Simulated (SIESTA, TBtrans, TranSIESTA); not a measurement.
# furandithiolate between two C chains: electron transport, part 2 of 5

Aim: the current through furandithiolate between two C chains as the bias grows, with the potential solved under bias. The current runs along the third cell vector; the first and last atoms are layers of the leads.

SIESTA 5.4.2, TranSIESTA 5.4.2 and TBtrans 5.4.2; PBEsol, numerical atomic orbitals (DZP), PseudoDojo norm-conserving files converted to PSML; Green functions with half-infinite leads (the session's first sound run).

So far. Step 2 (One principal layer of the lead): SIESTA lists orbital radii in bohr. The longest on the lead's atoms, 5.41 bohr, is 2.86 Å, so two such orbitals overlap up to 5.73 Å; the nearest atoms of layers two apart are 8.96 Å apart. The projectors of the pseudopotentials let the Hamiltonian reach a little farther than the overlap.

### 3. The junction at zero bias, case first run

This step: PBEsol, numerical atomic orbitals (DZP), PseudoDojo norm-conserving files converted to PSML; open system by non-equilibrium Green functions (TranSIESTA 5.4.2).

Now the junction itself. A periodic cycle gives a start, then the density is found from Green functions with open boundaries, summed on a complex contour that starts below the deepest valence shell.

File DEV.fdf:

```
SystemLabel DEV
NumberOfAtoms 25
NumberOfSpecies 4
%block ChemicalSpeciesLabel
  1 6 C
  2 16 S
  3 1 H
  4 8 O
%endblock ChemicalSpeciesLabel
LatticeConstant 1.0 Ang
%block LatticeVectors
  13.037247 0.000000 0.000000
  0.000000 9.000000 0.000000
  0.000000 0.000000 27.796685
%endblock LatticeVectors
AtomicCoordinatesFormat Ang
%block AtomicCoordinatesAndAtomicSpecies
  6.518624 4.500000 0.640000 1
  6.518624 4.500000 1.920000 1
  6.518624 4.500000 3.200000 1
  6.518624 4.500000 4.480000 1
  6.518624 4.500000 5.760000 1
  6.518624 4.500000 7.040000 1
  6.518624 4.500000 8.320000 1
  6.518624 4.500000 9.600000 1
  7.288869 4.500009 11.171376 2
  7.599806 4.500010 12.880809 1
  9.787247 4.500012 13.067274 3
  8.812696 4.500010 13.535436 1
  6.589421 4.500006 13.794983 4
  8.523318 4.499999 14.922528 1
  7.148519 4.500000 15.039180 1
  9.235031 4.499993 15.735956 3
  6.174122 4.500002 16.480929 2
  6.518624 4.500000 18.196685 1
  6.518624 4.500000 19.476685 1
  6.518624 4.500000 20.756685 1
  6.518624 4.500000 22.036685 1
  6.518624 4.500000 23.316685 1
  6.518624 4.500000 24.596685 1
  6.518624 4.500000 25.876685 1
  6.518624 4.500000 27.156685 1
%endblock AtomicCoordinatesAndAtomicSpecies
XC.Functional GGA
XC.Authors PBEsol
PAO.BasisSize DZP
PAO.EnergyShift 0.01 Ry
PAO.SplitNorm 0.15
Mesh.Cutoff 300 Ry
ElectronicTemperature 300 K
Spin non-polarized
MaxSCFIterations 200
SCF.MustConverge true
SCF.DM.Tolerance 0.002
SCF.H.Tolerance 0.03 eV
TS.SCF.DM.Tolerance 0.0001
TS.SCF.H.Tolerance 2.205e-04 Ry
SCF.Mixer.Method Pulay
SCF.Mixer.Weight 0.1
SCF.Mixer.History 10
WriteMullikenPop 1
%block kgrid.MonkhorstPack
  1 0 0 0.0
  0 1 0 0.0
  0 0 6 0.0
%endblock kgrid.MonkhorstPack
%block TS.Elecs
  Left
  Right
%endblock TS.Elecs
%block TS.Elec.Left
  HS ELEC.TSHS
  DM-init bulk
  chemical-potential Left
  semi-inf-direction -A3
  electrode-position 1
  bulk true
  Eta 0.0001 eV
  Out-of-core true
  tbt.Out-of-core false
%endblock TS.Elec.Left
%block TS.Elec.Right
  HS ELEC.TSHS
  DM-init bulk
  chemical-potential Right
  semi-inf-direction +A3
  electrode-position end -1
  bulk true
  Eta 0.0001 eV
  Out-of-core true
  tbt.Out-of-core false
%endblock TS.Elec.Right
%block TS.ChemPots
  Left
  Right
%endblock TS.ChemPots
%block TS.ChemPot.Left
  mu V/2
  contour.eq
    begin
      C-Left
      T-Left
    end
%endblock TS.ChemPot.Left
%block TS.Contour.C-Left
  part circle
  from -40.0 eV + V/2 to -10 kT + V/2
  points 25
  method g-legendre
%endblock TS.Contour.C-Left
%block TS.Contour.T-Left
  part tail
  from prev to inf
  points 10
  method g-fermi
%endblock TS.Contour.T-Left
%block TS.ChemPot.Right
  mu -V/2
  contour.eq
    begin
      C-Right
      T-Right
    end
%endblock TS.ChemPot.Right
%block TS.Contour.C-Right
  part circle
  from -40.0 eV - V/2 to -10 kT - V/2
  points 25
  method g-legendre
%endblock TS.Contour.C-Right
%block TS.Contour.T-Right
  part tail
  from prev to inf
  points 10
  method g-fermi
%endblock TS.Contour.T-Right
TS.Elecs.Neglect.Principal true
TS.Contours.Eq.Pole 2.5 eV
%block TS.Contours.nEq
  neq
%endblock TS.Contours.nEq
%block TS.Contour.nEq.neq
  part line
  from -|V|/2 - 5 kT to |V|/2 + 5 kT
  delta 0.02 eV
  method mid-rule
%endblock TS.Contour.nEq.neq
SaveElectrostaticPotential true
DM.UseSaveDM true
SolutionMethod transiesta
TS.Voltage 0 eV
TS.SCF.dQ.Converge false
TS.Contours.nEq.Eta 0.005 eV
```

Run with:

```bash
OMP_NUM_THREADS=1 mpirun -n 4 siesta DEV.fdf > main.scf0.out
```

Log:

```text
[set-up: chosen lines alone; mixer, timer, moment and ruler lines and repeats of a warning are left out throughout]
                           *  WELCOME TO SIESTA  *
reinit: Reading from file DEV.fdf
reinit: System Label: DEV
# WARNING: This information might be incomplete!
siesta: System type = chain
initatomlists: Number of atoms, orbitals, and projectors:     25   309   219
redata: Spin configuration                          = none
redata: Mesh Cutoff                                 =   300.0000 Ry
redata: Max. number of SCF Iter                     =      200
Total number of electrons:   100.000000
siesta: k-grid: Number of k-points = 4
ts: Voltage                                         =    0.0000 Volts
ts: Electronic temperature                          =  300.000000 K
ts: Solution method                                 =    BTD
ts:           >> Electrodes <<
ts: >> Left
ts:   Semi-infinite direction for electrode         = negative wrt. E3
ts:   Chemical shift                                =    0.000000 eV
ts:   Electronic temperature                        =  300.000000 K
ts:   Bulk H, S in electrode region                 =    T
ts: >> Right
ts:   Semi-infinite direction for electrode         = positive wrt. E3
ts:   Chemical shift                                =    0.000000 eV
ts:   Electronic temperature                        =  300.000000 K
ts:   Bulk H, S in electrode region                 =    T
ts:            >> Residual contour <<
ts:    Number of poles                              =   16
ts:          >> Equilibrium contour <<
 Left principal cell is perfect!
 Right principal cell is perfect!
Attempting to read DM, EDM from TSDE file... Failed...
Attempting to read DM from file... Failed...
transiesta: Initialization run using siesta
InitMesh: MESH = 144 x 96 x 300 = 4147200
InitMesh: Mesh cutoff (required, used) =   300.000   314.456 Ry
[...]
iscf     Eharris(eV)        E_KS(eV)     FreeEng(eV)     dDmax    Ef(eV) dHmax(eV)
   scf:    1    -4247.189768    -4284.841058    -4284.863465  1.934912 -5.462311 20.783989
   scf:    2    -4311.397084    -4306.089322    -4306.092203  0.285098 -5.965675  6.495956
   scf:    3    -4309.172876    -4307.783175    -4307.800584  0.037747 -5.837446  4.924641
   scf:    4    -4308.798820    -4308.904484    -4308.947922  0.109722 -5.470212  4.045831
   scf:    5    -4305.323983    -4308.407440    -4308.408841  0.139838 -4.998037  4.822996
   scf:    6    -4308.283135    -4308.378891    -4308.380130  0.026742 -4.722698  5.601334
   scf:    7    -4310.113858    -4309.507969    -4309.527836  0.036354 -4.851645  1.743697
   scf:    8    -4302.586092    -4307.648606    -4307.690635  0.203121 -4.954678  7.380722
   scf:    9    -4308.388886    -4309.570362    -4309.590328  0.198184 -4.721222  1.903434
   scf:   10    -4309.741582    -4309.679367    -4309.706234  0.023151 -4.752200  0.764312
   scf:   11    -4309.585234    -4309.673969    -4309.708100  0.031408 -4.792326  0.740012
   scf:   12    -4309.707263    -4309.696540    -4309.728194  0.011949 -4.780077  0.174961
   scf:   13    -4309.698167    -4309.698721    -4309.729185  0.005988 -4.775775  0.101811
   scf:   14    -4309.698738    -4309.698735    -4309.729203  0.000890 -4.776928  0.105644
   scf:   15    -4309.695463    -4309.697829    -4309.729216  0.004014 -4.784091  0.098283
   scf:   16    -4309.698952    -4309.698465    -4309.729548  0.001403 -4.782846  0.035513
   scf:   17    -4309.698918    -4309.698733    -4309.729595  0.001062 -4.781960  0.012030
SCF Convergence by DM+H criterion
max |DM_out - DM_in|         :     0.0010621815
max |H_out - H_in|      (eV) :     0.0120302660
SCF cycle converged after 17 iterations
[...]
*  WELCOME TO TRANSIESTA  *
[...]
transiesta: Initializing bulk DM in electrodes.
[...]
transiesta: Charge distribution, target =    100.00000
Total charge                  [Q]  :     99.81016
Device                        [D]  :     50.24896
Left                          [E1] :    22.36292
Left                 / device [C1] :     1.59113
Right                         [E2] :    22.36292
Right                / device [C2] :     1.60715
Other                         [O]  :      1.63708
Excess charge                [dQ]  : -1.89839E-01
ts-q:         D        E1        C1        E2        C2         dQ
ts-q:    50.669    22.363     1.507    22.363     1.492  0.305E-01
[...]
iscf     Eharris(eV)        E_KS(eV)     FreeEng(eV)     dDmax    Ef(eV) dHmax(eV)
ts-scf:    1    -5534.340706    -5532.437922    -5532.437922  0.219942 -4.781960  1.620291
ts-q:    49.831    22.363     1.569    22.363     1.602 -0.635E+00
ts-scf:    2    -5521.794344    -5528.135203    -5528.135203  0.167073 -4.781960  4.611445
ts-q:    50.214    22.363     1.623    22.363     1.614 -0.187E+00
ts-scf:    3    -5538.509984    -5533.460648    -5533.460648  0.116336 -4.781960  1.570109
ts-q:    50.405    22.363     1.595    22.363     1.624 -0.130E-01
ts-scf:    4    -5532.543627    -5533.135011    -5533.135011  0.090164 -4.781960  1.022112
ts-q:    50.281    22.363     1.620    22.363     1.634 -0.102E+00
ts-scf:    5    -5532.871089    -5533.038466    -5533.038466  0.039805 -4.781960  0.295225
ts-q:    50.283    22.363     1.620    22.363     1.638 -0.959E-01
ts-scf:    6    -5533.443339    -5533.240820    -5533.240820  0.009377 -4.781960  0.183413
ts-q:    50.373    22.363     1.620    22.363     1.641 -0.283E-02
ts-scf:    7    -5534.240914    -5533.747060    -5533.747060  0.016074 -4.781960  0.713510
ts-q:    50.131    22.363     1.626    22.363     1.643 -0.237E+00
ts-scf:    8    -5531.001313    -5532.538566    -5532.538566  0.054660 -4.781960  1.825645
ts-q:    50.490    22.363     1.624    22.363     1.643  0.119E+00
ts-scf:    9    -5534.842650    -5533.979606    -5533.979606  0.085968 -4.781960  2.193499
ts-q:    50.228    22.363     1.623    22.363     1.641 -0.145E+00
ts-scf:   10    -5531.910713    -5533.163805    -5533.163805  0.068703 -4.781960  0.972212
ts-q:    50.214    22.363     1.625    22.363     1.643 -0.156E+00
ts-scf:   11    -5532.645575    -5532.908386    -5532.908386  0.017015 -4.781960  0.817994
ts-q:    50.281    22.363     1.624    22.363     1.642 -0.911E-01
ts-scf:   12    -5533.722301    -5533.313836    -5533.313836  0.012962 -4.781960  0.206155
ts-q:    50.303    22.363     1.623    22.363     1.642 -0.689E-01
ts-scf:   13    -5533.478106    -5533.394808    -5533.394808  0.005745 -4.781960  0.056266
ts-q:    50.300    22.363     1.623    22.363     1.642 -0.719E-01
ts-scf:   14    -5533.385492    -5533.390506    -5533.390506  0.000863 -4.781960  0.015007
ts-q:    50.299    22.363     1.623    22.363     1.642 -0.729E-01
ts-scf:   15    -5533.380777    -5533.385758    -5533.385758  0.000232 -4.781960  0.003335
ts-q:    50.299    22.363     1.623    22.363     1.642 -0.732E-01
ts-scf:   16    -5533.382347    -5533.384085    -5533.384085  0.000044 -4.781960  0.000517
SCF Convergence by DM+H criterion
max |DM_out - DM_in|         :     0.0000438831
max |H_out - H_in|      (eV) :     0.0005174694
     Q(TS) - Q(dev)          :    -0.0732388728
SCF cycle converged after 16 iterations
[...]
siesta: E_KS(eV) =            -4309.9884
[...]
Max    3.605813    constrained
[...]
Max    3.605813    constrained
[...]
transiesta: Charge distribution, target =    100.00000
Total charge                  [Q]  :     99.92676
Device                        [D]  :     50.29884
Left                          [E1] :    22.36292
Left                 / device [C1] :     1.62325
Right                         [E2] :    22.36292
Right                / device [C2] :     1.64175
Other                         [O]  :      1.63708
Excess charge                [dQ]  : -7.32389E-02
[...]
siesta: Final energy (eV):
siesta:  Band Struct. =   -1328.202299
siesta:       Kinetic =    2728.445992
siesta:       Hartree =    6885.411304
siesta:         Edftu =       0.000000
siesta:       Eso     =       0.000000
siesta:    Ext. field =       0.000000
siesta:         Exch. =   -1302.078181
siesta:         Corr. =    -131.234672
siesta:     Bulk bias =       0.000000
siesta:   Exch.-corr. =   -1433.312853
siesta:  Ion-electron =  -16273.939914
siesta:       Ion-ion =    3783.407025
siesta:       Ekinion =       0.000000
siesta: D3 dispersion =       0.000000
siesta:         Total =   -4309.988445
ts:         E-dN  =       0.000000
ts:     Band Stru =    -732.137985
ts:       Kinetic =    1440.980406
ts:      Ion-elec =  -16209.869968
ts:         Total =   -5533.384085
siesta:         Fermi =      -4.781960
siesta: Atomic forces (eV/Ang):
siesta:      1    0.000017    0.000000   -0.004529
siesta:      2    0.000022    0.000000    0.002643
siesta:      3    0.000139    0.000000    0.001770
siesta:      4    0.000100    0.000000   -0.022708
siesta:      5    0.011291    0.000000   -0.065618
siesta:      6   -0.129731   -0.000000   -1.103407
siesta:      7   -0.071298    0.000001    3.025846
siesta:      8    0.091182   -0.000014    2.797305
siesta:      9    1.815902    0.000044   -3.605813
siesta:     10   -2.446888   -0.000012    0.759987
siesta:     11    0.867728    0.000001   -0.476979
siesta:     12    0.798007   -0.000034    0.106059
siesta:     13   -1.601414   -0.000000    0.862313
siesta:     14    0.320306    0.000023   -0.712401
siesta:     15    1.952365   -0.000011    0.749338
siesta:     16    0.662311    0.000001    0.777536
siesta:     17   -3.153015   -0.000000    2.588008
siesta:     18    0.702982    0.000003   -3.485372
siesta:     19    0.205531   -0.000001   -3.324353
siesta:     20   -0.019450   -0.000000    1.061413
siesta:     21   -0.001484   -0.000000    0.103881
siesta:     22    0.000255   -0.000000    0.025000
siesta:     23   -0.000027    0.000000   -0.017436
siesta:     24    0.000036   -0.000000   -0.021414
siesta:     25    0.000025   -0.000000   -0.015354
siesta: ----------------------------------------
siesta:    Tot    0.004888    0.000000    0.005715
[...]
WARNING: BASIS_ENTHALPY and BASIS_HARRIS_ENTHALPY files are deprecated. They will be removed in future releases.
[...]
Mulliken Atomic Populations:
Atom #   charge [q] valence [e]  Species
     1    -0.000000    4.000000  C
     2    -0.000000    4.000000  C
     3    -0.000000    4.000000  C
     4    -0.000165    4.000165  C
     5    -0.006078    4.006078  C
     6     0.013157    3.986843  C
     7    -0.063068    4.063068  C
     8    -0.043215    4.043215  C
     9     0.117636    5.882364  S
    10    -0.059620    4.059620  C
    11    -0.227254    1.227254  H
    12     0.198766    3.801234  C
    13     0.193449    5.806551  O
    14     0.200416    3.799584  C
    15    -0.056542    4.056542  C
    16    -0.230187    1.230187  H
    17     0.156775    5.843225  S
    18    -0.055046    4.055046  C
    19    -0.063450    4.063450  C
    20     0.003760    3.996240  C
    21    -0.005880    4.005880  C
    22    -0.000214    4.000214  C
    23    -0.000000    4.000000  C
    24     0.000000    4.000000  C
    25     0.000000    4.000000  C
--------------------
 Total     0.073239
[...]
dhscf: Vacuum level (max, mean) =   -0.068227   -0.248970 eV
[...]
Job completed
Job completed
```

Run time: 33 s. Hardware: 4 MPI ranks of Arm Neoverse V1, shared host; peak memory 1.3 GiB.

This step gave:

```yaml
orbitals: 309
excess_charge_of_the_open_region: -0.0732 e
```

The open region is not held to a fixed charge; it ends 0.073 electron under neutrality, which can shift levels. The largest force on an atom between the electrode layers and over 3 Å from them is 4.1 eV/Å, so this geometry lies far from its minimum at this level.

### 4. T(E) at 0 V, case first run

This step: PBEsol, numerical atomic orbitals (DZP), PseudoDojo norm-conserving files converted to PSML; open system by non-equilibrium Green functions (TBtrans 5.4.2).

T(E) comes from the Green function of the saved Hamiltonian with both leads attached, energy by energy.

File TBT.fdf:

```
TS.Voltage 0 eV
%block TBT.k
  1 0 0 0.0
  0 1 0 0.0
  0 0 1 0.0
%endblock TBT.k
%block TBT.Contour.line
  from -2.0125 eV to 2.0125 eV
  delta 0.025 eV
  method mid-rule
%endblock TBT.Contour.line
TBT.T.Bulk true
TBT.DOS.Gf true
TBT.T.Eig 3
TBT.Elecs.Eta 0.0001 eV
TBT.DOS.A true
TBT.Current.Orb true
%include DEV.fdf
```

Run with:

```bash
OMP_NUM_THREADS=1 mpirun -n 4 tbtrans TBT.fdf > main.tbt0.out
```

Log:

```text
[set-up: chosen lines alone; mixer, timer, moment and ruler lines and repeats of a warning are left out throughout]
                           *  WELCOME TO TBtrans  *
reinit: Reading from file TBT.fdf
reinit: System Label: DEV
tbt: Number of transport k-points = 1
tbt: Electronic temperature (reference)             =  300.0000 K
tbt: No applied bias
tbt:           >> Electrodes <<
tbt: >> Left
tbt:   Chemical shift                               =    0.000000 eV
tbt:   Electronic temperature                       =  300.000000 K
tbt:   Electrode self-energy imaginary Eta          =  0.1000E-03 eV
tbt: >> Right
tbt:   Chemical shift                               =    0.000000 eV
tbt:   Electronic temperature                       =  300.000000 K
tbt:   Electrode self-energy imaginary Eta          =  0.1000E-03 eV
ts:              >> TBtrans contour <<
 Left principal cell is perfect!
 Right principal cell is perfect!
Region (13): [A]-device
  [ 7 -- 19 ]
  [ 1 -- 6 ]
  [ 7 -- 10 ]
  [ 20 -- 25 ]
Region (3): [TRI] device region
tbt: [memory] sum of electrode and sparse: 1.775 MB
tbt: Estimated file size of DEV.TBT.nc: 11.126 MB
[...]
Currents (ensure entire Fermi function window):
Left -> Right, V [V] / I [A]:  0.00000     V /  0.00000     A
Left -> Right, V [V] / P [W]:  0.00000     V /  0.00000     W
```

Elapsed: 3.1 s, on 4 MPI ranks; peak memory 0.18 GiB.

This step gave:

```
transmission at the Fermi level : 0.4652
open channels of the lead       : 2.000
conductance                     : 0.5262 G₀
thermopower                     : -15.15 μV/K
```

One spin. The transmission by energy, zero at the Fermi level:

```
energy (eV)  transmission
    -2.0000         0.890
    -1.7500         0.900
    -1.5000         0.941
    -1.2500         0.989
    -1.1000         1.000
    -1.0000         0.992
    -0.7500         0.898
    -0.5000         0.724
    -0.2500         0.546
     0.0000         0.465
     0.0500          1.10
     0.2500         0.295
     0.5000         0.245
     0.7500         0.224
     1.0000         0.238
     1.2500         0.338
     1.5000         0.688
     1.5750         0.746
     1.7500         0.474
     2.0000         0.253
```

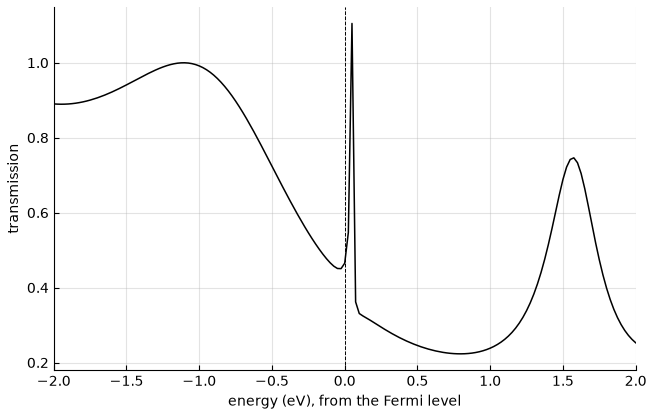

Transmission, plotted against energy.

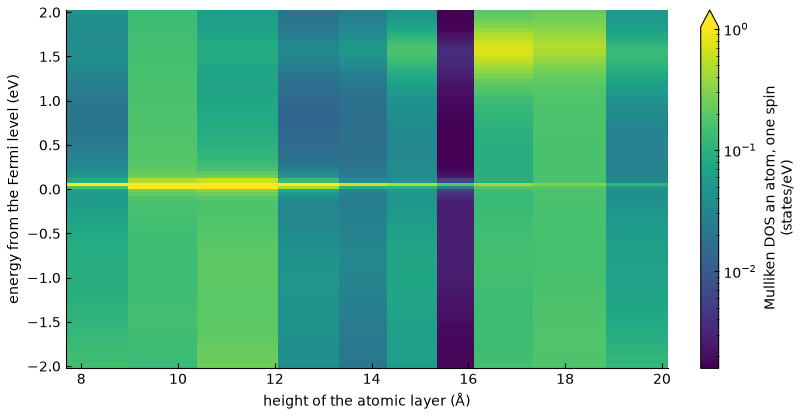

Mulliken DOS an atom, one spin over height of the atomic layer and energy from the Fermi level.

One spin. The open channels of the lead stays at 2.00 for energy from -2 to 2 eV.

Eigenchannel transmission against energy, zero at the Fermi level:

```
energy (eV)  channel 1  channel 2
     -2.000      0.873     0.0168
     -1.800      0.879     0.0166
     -1.600      0.905     0.0166
     -1.400      0.945     0.0168
     -1.200      0.978     0.0172
     -1.000      0.974     0.0179
     -0.800      0.906     0.0190
     -0.600      0.778     0.0209
     -0.400      0.625     0.0240
     -0.200      0.486     0.0307
      0.000      0.375     0.0902
      0.200      0.293     0.0134
      0.400      0.236     0.0264
      0.600      0.195     0.0383
      0.800      0.167     0.0561
      1.000      0.148     0.0899
      1.200      0.168      0.137
      1.400      0.384      0.132
      1.600      0.601      0.132
      1.800      0.260      0.139
      2.000      0.154     0.0990
```

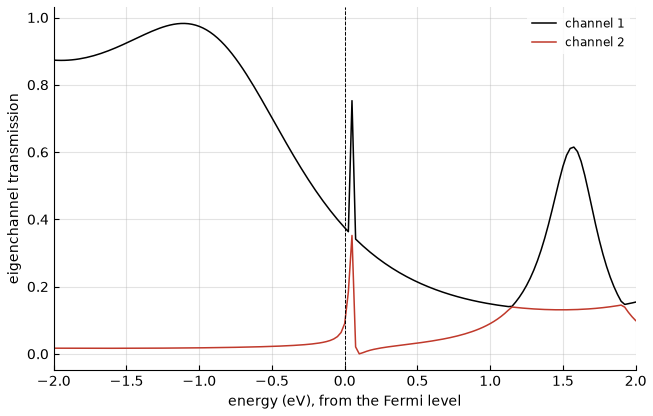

Eigenchannel transmission against energy.

The conductance is 0.526 G0. That is a thermal mean; T at the Fermi level itself gives 0.465 G0. By hand: With G0 = 2e²/h = 77.48 µS, G = 0.526 × 77.48 µS = 40.8 µS, a resistance of 24.5 kΩ. The shot noise follows from the channels: F = ΣT(1 − T)/ΣT = 0.316 / 0.465 = 0.68.

(Part 2 of 5 ends here.)

[Logs are printed without paths, hosts, clocks, repeated set-up lines and the standing remarks that a program may print on its own settings, such as how far it seeks lower states.]

[Hosts, paths, dates, database ids (printed as entryN), source tags and the programs' standing remarks are cut or masked in the printed files.]

[The hand estimate by Mott's formula is printed only where it lies within 25 % of the full integral.]
